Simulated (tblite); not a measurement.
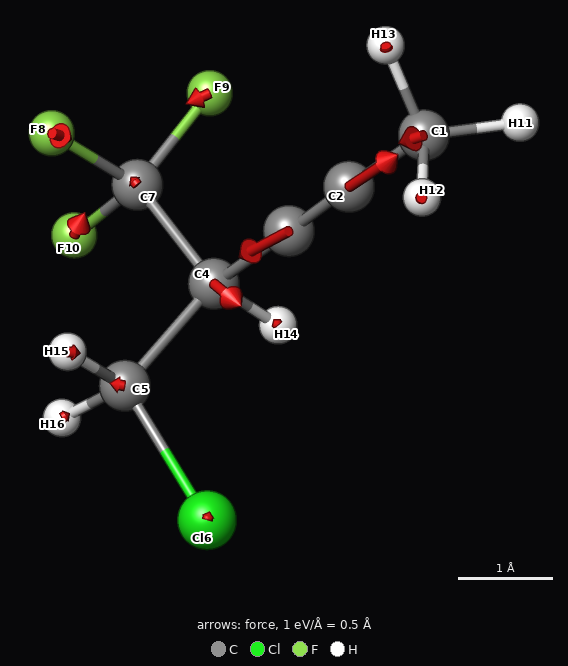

Starting geometry of C$_{6}$H$_{6}$ClF$_{3}$ with the computed forces as red arrows. The picture is a ball-and-stick view, seen from a free direction.

Method: GFN2-xTB geometry optimisation, gas phase (tblite). 

> Is this structure relaxed? If not, where do the atoms go?

It isn't relaxed: the largest force vector, on a C atom, is 1.98 eV/Å. The final displacements have little in common with the starting forces (cosine between the two patterns 0.21). The energy falls by 2.23 kcal/mol in 49 geometry steps. The atom that moves furthest after the best rigid fit is the Cl atom (0.12 Å). By element the largest moves are Cl 0.12 Å, F 0.11 Å, H 0.09 Å, C 0.07 Å. Some distances before and after: C–C 1.488 → 1.454 Å, C–C 1.475 → 1.442 Å, C–F 1.358 → 1.340 Å, C–C 1.515 → 1.530 Å. Among the angles between lasting bonds that change: C–C–C 112.0° → 109.0°, H–C–H 107.8° → 110.4°, C–C–Cl 111.9° → 109.8°.

The GFN2-xTB geometry optimisation behind this (16 atoms in its input) took 0.37 s of wall time on one thread of Arm Neoverse V1, with a peak memory of 0.17 GiB. The host was shared with other jobs.
